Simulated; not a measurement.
# A generalised stacking fault on (110) of a KCl-RbCl solid solution: a series in slip in units of [001]

How does the energy change as one half of the crystal slips over the other?

Computed with an electronic-structure code: Kohn-Sham DFT, PBE, PAW (set soft_2). Every run is a single point, with the atoms held where the recipe put them (cutoff of the plane-wave runs 420 eV, gaussian smearing of 0.025 eV).

First member: CsCl-type KCl lattice (a = 3.6697 Å, the value set for the mixture), cell with z along [110], 2 x 2 x 5 periods; the third cell vector is tilted by 0.000 of [001] and lengthened by 0.1 Å, so the stacking has no slip; displaced by a Gaussian of 0.01 Å; 13 of 40 K sites given to Rb at random (lattice constant by Vegard's rule between KCl and RbCl).

Last member: CsCl-type KCl lattice (a = 3.6697 Å, the value set for the mixture), cell with z along [110], 2 x 2 x 5 periods; the third cell vector is tilted by 0.917 of [001] and lengthened by 0.1 Å, so the cell holds one fault; displaced by a Gaussian of 0.01 Å; 13 of 40 K sites given to Rb at random (lattice constant by Vegard's rule between KCl and RbCl).

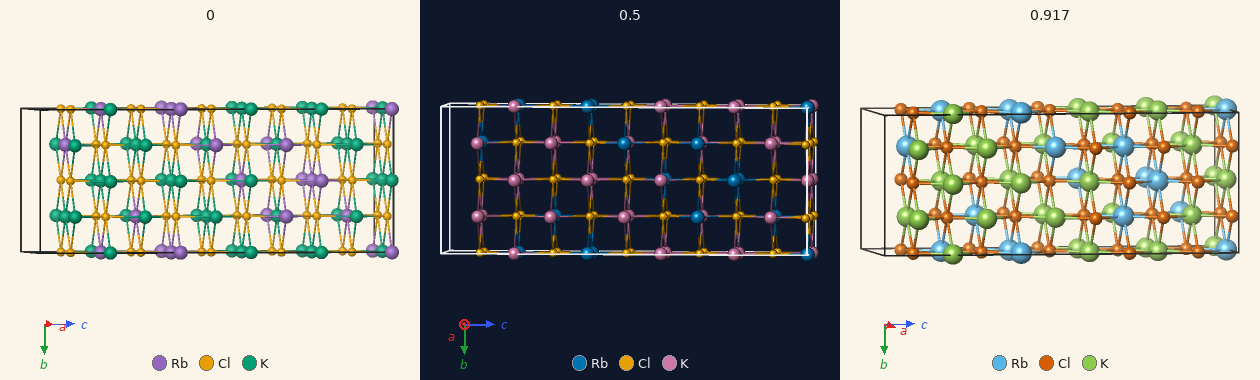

Three members of the series, labelled by slip in units of [001]. Some periodic images of atoms are drawn too.

The members:

| slip in units of [001] | reduced formula | atoms | valence electrons | k-mesh | basis | density (g/cm³) |
| --- | --- | --- | --- | --- | --- | --- |
| 0 | K27Rb13Cl40 | 80 | 640 | 2×1×1 | plane waves | 3.00 |
| 0.0833 | K27Rb13Cl40 | 80 | 640 | 2×1×1 | plane waves | 3.00 |
| 0.1667 | K27Rb13Cl40 | 80 | 640 | 2×1×1 | plane waves | 3.00 |
| 0.25 | K27Rb13Cl40 | 80 | 640 | 2×1×1 | plane waves | 3.00 |
| 0.3333 | K27Rb13Cl40 | 80 | 640 | 2×1×1 | plane waves | 3.00 |
| 0.4167 | K27Rb13Cl40 | 80 | 640 | 2×1×1 | plane waves | 3.00 |
| 0.5 | K27Rb13Cl40 | 80 | 640 | 2×1×1 | plane waves | 3.00 |
| 0.5833 | K27Rb13Cl40 | 80 | 640 | 2×1×1 | plane waves | 3.00 |
| 0.6667 | K27Rb13Cl40 | 80 | 640 | 2×1×1 | plane waves | 3.00 |
| 0.75 | K27Rb13Cl40 | 80 | 640 | 2×1×1 | plane waves | 3.00 |
| 0.8333 | K27Rb13Cl40 | 80 | 640 | 2×1×1 | plane waves | 3.00 |
| 0.9167 | K27Rb13Cl40 | 80 | 640 | 2×1×1 | plane waves | 3.00 |

The input of the first member, without its atom lines; other members have their own cell and atoms, and may differ in mesh, basis and outputs:

```yaml
crystal:
  lattice:
    - [7.3394, 0.0, 0.0]
    - [0.0, 10.37948, 0.0]
    - [0.0, 0.0, 26.0487]
  atoms:
    [... 80 lines ...]
kpoints:
  mp_grid: { grid: [2, 1, 1] }
hamiltonian:
  xc: pbe
scf:
  occupations: { method: gaussian, width: 0.025 }
output:
  forces: true
  stress: true
  populations: true
  dos:
    method: { smearing: { sigma: 0.15 } }
    de: 0.1
    projected: { site_lists: { Cl: [Cl], K: [K], Rb: [Rb] } }
  eigenvalues: true
  write_density: true
  write_potential: true
  volumetric_format: npy
```

Results; charges are mean Löwdin charges in e:

| slip in units of [001] | energy less the first member's, over the cell's cross-section (mJ/m²) | pressure (GPa) | r.m.s. force (eV/Å) | gap (eV) | q(K) | q(Rb) | q(Cl) |
| --- | --- | --- | --- | --- | --- | --- | --- |
| 0 | 0.0 | 4.84 | 0.102 | 5.57 | +0.75 | +0.80 | -0.70 |
| 0.0833 | 17.4 | 4.88 | 0.101 | 5.57 | +0.75 | +0.80 | -0.70 |
| 0.1667 | 68.2 | 4.99 | 0.109 | 5.57 | +0.76 | +0.80 | -0.70 |
| 0.25 | 148.6 | 5.15 | 0.147 | 5.56 | +0.76 | +0.80 | -0.70 |
| 0.3333 | 242.1 | 5.31 | 0.204 | 5.54 | +0.76 | +0.80 | -0.70 |
| 0.4167 | 318.6 | 5.44 | 0.255 | 5.51 | +0.76 | +0.80 | -0.70 |
| 0.5 | 347.2 | 5.48 | 0.274 | 5.50 | +0.76 | +0.80 | -0.70 |
| 0.5833 | 315.0 | 5.43 | 0.253 | 5.52 | +0.76 | +0.80 | -0.70 |
| 0.6667 | 236.4 | 5.30 | 0.202 | 5.54 | +0.76 | +0.80 | -0.70 |
| 0.75 | 142.9 | 5.14 | 0.146 | 5.57 | +0.76 | +0.80 | -0.70 |
| 0.8333 | 63.9 | 4.98 | 0.111 | 5.58 | +0.76 | +0.80 | -0.70 |
| 0.9167 | 14.8 | 4.88 | 0.103 | 5.58 | +0.76 | +0.80 | -0.70 |

The gap is that between the highest filled and lowest empty Kohn-Sham level on the run's k-points, and semilocal functionals tend to put gaps under measured ones. The projection misses up to 0.035 e an atom, so the charges add up to more than the cell's charge.

Bonds in each cell, which the recipe sets and DFT didn't move; cutoffs follow each cell's own g(r) within set bounds (mean length in Å, and neighbours of the second kind about the first):

| slip in units of [001] | Cl-K length | Cl-K count | Cl-Rb length | Cl-Rb count |
| --- | --- | --- | --- | --- |
| 0 | 3.183 | 5.40 | 3.181 | 2.60 |
| 0.0833 | 3.183 | 5.40 | 3.182 | 2.60 |
| 0.1667 | 3.172 | 5.25 | 3.174 | 2.55 |
| 0.25 | 3.169 | 5.25 | 3.172 | 2.55 |
| 0.3333 | 3.166 | 5.25 | 3.170 | 2.55 |
| 0.4167 | 3.165 | 5.25 | 3.169 | 2.55 |
| 0.5 | 3.164 | 5.25 | 3.169 | 2.55 |
| 0.5833 | 3.165 | 5.25 | 3.169 | 2.55 |
| 0.6667 | 3.166 | 5.25 | 3.170 | 2.55 |
| 0.75 | 3.169 | 5.25 | 3.172 | 2.55 |
| 0.8333 | 3.172 | 5.25 | 3.174 | 2.55 |
| 0.9167 | 3.183 | 5.40 | 3.182 | 2.60 |

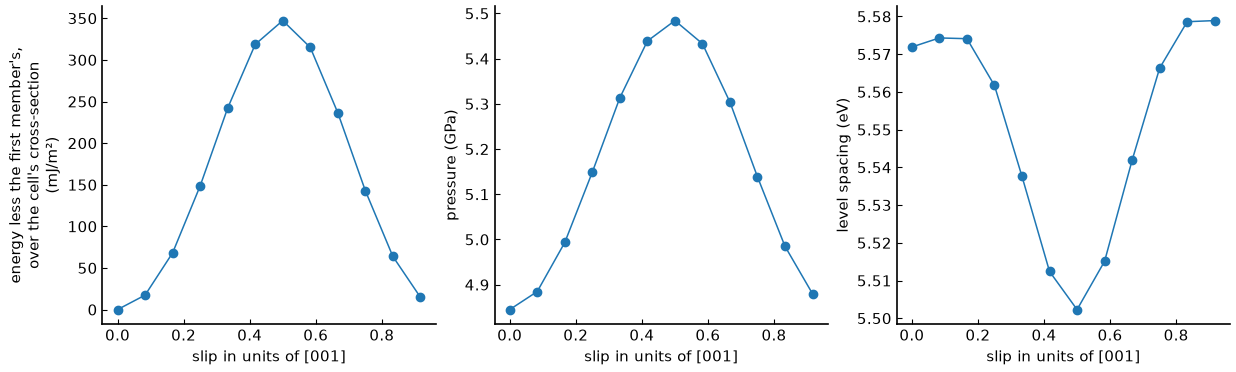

Results against slip in units of [001].

Cost on 8 threads of Arm Neoverse V2, shared host:

| slip in units of [001] | atoms | basis | k-mesh | SCF cycles | time | host memory (GiB) |
| --- | --- | --- | --- | --- | --- | --- |
| 0 | 80 | plane waves | 2×1×1 | 6 | 41 s | 6.8 |
| 0.0833 | 80 | plane waves | 2×1×1 | 6 | 40 s | 6.8 |
| 0.1667 | 80 | plane waves | 2×1×1 | 6 | 40 s | 6.8 |
| 0.25 | 80 | plane waves | 2×1×1 | 6 | 40 s | 6.8 |
| 0.3333 | 80 | plane waves | 2×1×1 | 6 | 41 s | 6.8 |
| 0.4167 | 80 | plane waves | 2×1×1 | 6 | 41 s | 6.8 |
| 0.5 | 80 | plane waves | 2×1×1 | 7 | 41 s | 6.8 |
| 0.5833 | 80 | plane waves | 2×1×1 | 7 | 44 s | 6.8 |
| 0.6667 | 80 | plane waves | 2×1×1 | 6 | 39 s | 6.8 |
| 0.75 | 80 | plane waves | 2×1×1 | 6 | 40 s | 6.8 |
| 0.8333 | 80 | plane waves | 2×1×1 | 6 | 41 s | 6.8 |
| 0.9167 | 80 | plane waves | 2×1×1 | 6 | 41 s | 6.8 |

Times include the outputs that each run asked for, on hosts shared with other jobs.

**Reading.** The highest energy among the slips run is 347 mJ/m², at 0.5; the atoms aren't relaxed by DFT, and random displacements add noise; the random arrangement of atoms on sites adds some scatter. The gap lies between 5.50 and 5.58 eV; the mesh is coarse and needn't hold the band edges. The pressure goes from 4.8 GPa at 0 through a maximum of 5.5 GPa at 0.5 to 4.9 GPa at 0.917; the cells follow a linear rule for the lattice rather than this functional's own volume. The r.m.s. force runs from 0.10 eV/Å to 0.27 eV/Å, the latter at a slip of 0.5.

Caveats: The random displacements of the recipe add to the forces of every member.

[Logs are printed without paths, hosts, clocks, repeated set-up lines and the standing remarks that a program may print on its own settings, such as how far it seeks lower states.]

[Hosts, paths, dates, database ids (printed as entryN), source tags and the programs' standing remarks are cut or masked in the printed files.]
